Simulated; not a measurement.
**Single-point calculation of Ta**

The run: single-point calculation of Ta (2 atoms in the cell). Method and program: DFT, LDA, all-electron PAW with datasets made for the crystal, scalar-relativistic.

The structure was built on a prototype by a generator; it need not be a known phase. It belongs to a series of runs on one base structure; here: shortest bond scaled by 0.7, crystal datasets.

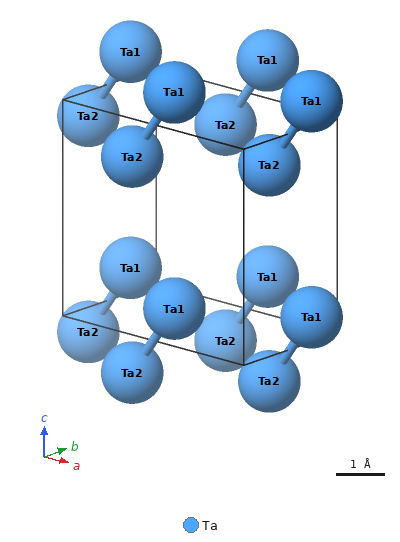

The structure (ball-and-stick view of the cell 2 times as large as that of the calculation, set on its symmetry axes, seen at an oblique angle; atoms are numbered from 1 in the order of the input).

What the run reported

- outcome: refused by the program
- space group (tolerance 0.01 Å): C2/m (12)
- hardware: 1 thread of Arm Neoverse V1, 24 GiB of memory available, shared host

The program refused the input: “memory limit exceeded: the `scf loop` phase needs 3.44 GiB against the run's memory maximum of 2.00 GiB; largest carriers: site augmentations 3.00 GiB, unmodelled-tail allowance 0.28 GiB, ion tables 0.07 GiB, wavefunctions 0.05 GiB, density mixer 0.02 GiB; these 21 bands are the automatic count; the count by the electrons, moments and atoms is 17 …”

The input
```yaml
crystal:
  lattice:
    - [2.966956471, 0.0, 0.0]
    - [-1.4834782355, 2.5694596758, 0.0]
    - [0.0, 0.0, 4.806469483]
  atoms:
    - { symbol: Ta, position: [0.2333333333, 0.6166666667, 0.175] }
    - { symbol: Ta, position: [0.7666666667, 0.3833333333, 0.825] }
kpoints:
  mp_grid: { grid: [12, 12, 6] }
scf:
  occupations: { method: fermi_dirac, width: 0.05 }
hamiltonian:
  xc: lda
  pseudopotentials: { kind: all_electron, datasets: crystal }
output:
  forces: true
  stress: true
  eigenvalues: true
  efg: { contact_densities: true }
```

Launch command:
```bash
dft run input.yaml --threads 1 --pin off --max-ram 2048MiB --backend cpu --events-out ev --progress --plain --runs-dir out
```

The program's output
```
hamiltonian.pseudopotentials.datasets: crystal makes datasets for this crystal and solves the spheres of its atoms anew in each pass: cutoff 400.0 eV, the density's 2000.0 eV; recipe 0b84a1c91d3b.33, for an error of 0.50 meV an atom under PBE, 1.0 meV for the cell; an energy difference from a run of another recipe may be off by several times the error for the cell, under r2SCAN by more, where some 0.1 meV an atom stays at smaller errors; Ta in spheres of 1.032 Å, 13 of its electrons in bands, 14 on its site; only band paths and densities of states list, in semicore columns, the levels of the semicore shells that are solved separately: 4f of Ta
band count auto-derived: 21 (N_el = 26.0; filled up to band 13; 17 by the electrons, moments and atoms)
Ta: output.efg is read without spin–orbit coupling, which moves field gradients at and beside such atoms by some per cent and up to a factor of two; PAW files take it under magnetization.noncollinear and magnetization.spin_orbit
Engine: dft, aarch64-unknown-linux-gnu
Pseudopotentials: kind: all_electron
Pseudopotential: Ta, paw, valence charge 27, recommended cutoff 400 eV (normal), crystal/all_electron/lda/scalar/gaussian/Ta, Koelling and Harmon's equation, gaussian nucleus
Functional definition: SPW92
  exchange = slater_x
  correlation = pw_c
Error: memory limit exceeded: the `scf loop` phase needs 3.44 GiB against the run's memory maximum of 2.00 GiB; largest carriers: site augmentations 3.00 GiB, unmodelled-tail allowance 0.28 GiB, ion tables 0.07 GiB, wavefunctions 0.05 GiB, density mixer 0.02 GiB; these 21 bands are the automatic count; the count by the electrons, moments and atoms is 17; an scf.n_extra_bands on which a cell solves 17 bands in all can need less memory (or more, where it leaves more of the atoms' orbitals to be made) and can leave out the levels over it with their charge, which can shift the free energy and, with no warning, what is differenced from one; wavefunction blocks cannot be spilled: a run that solves its atoms' spheres anew in each pass reads every wavefunction block at once
with nothing else changed it takes a maximum of at least 3.45 GiB, with nothing to spare, and 3.79 GiB leaves up to a tenth: --max-ram 3.79GiB where that set the maximum, else more of the term that did, and with no share typed, where 3.79 GiB is over 0.88 of the host's memory or its container's limit, a share of 0.88 or more that holds the maximum too (--max-ram-frac F), where one does; The budget is ten elevenths of this run's memory maximum, which was set by `override`, `--max-ram`. Only more of that lifts it, as far as the next of its terms, where there is one: `probe`, the memory found free on the host or within its container's limit (plus what this process already holds); `hard-limit-fraction`, `--max-ram-frac`'s share of the host's memory or its container's limit, at most the whole. Or run on fewer --threads (every phase holds memory for each worker), or reduce the deck (k-points, bands, cutoff, basis.xc_grid; a resume cannot: its deck is fixed); --dry-run prints the memory plan (there is none under scf.eigensolver.kind: dense, nor of a phonons: deck that is refused for the q-mesh of its integrals; under relax.cell it leaves out what runs after the relaxation; the manual's page Python interface lists what else it leaves out, under The engine at run.memory_plan())
```

The run behind this (2 atoms in its input) lasted 0.48 s of wall time on one thread of Arm Neoverse V1. The machine was shared, and the program was a development build.
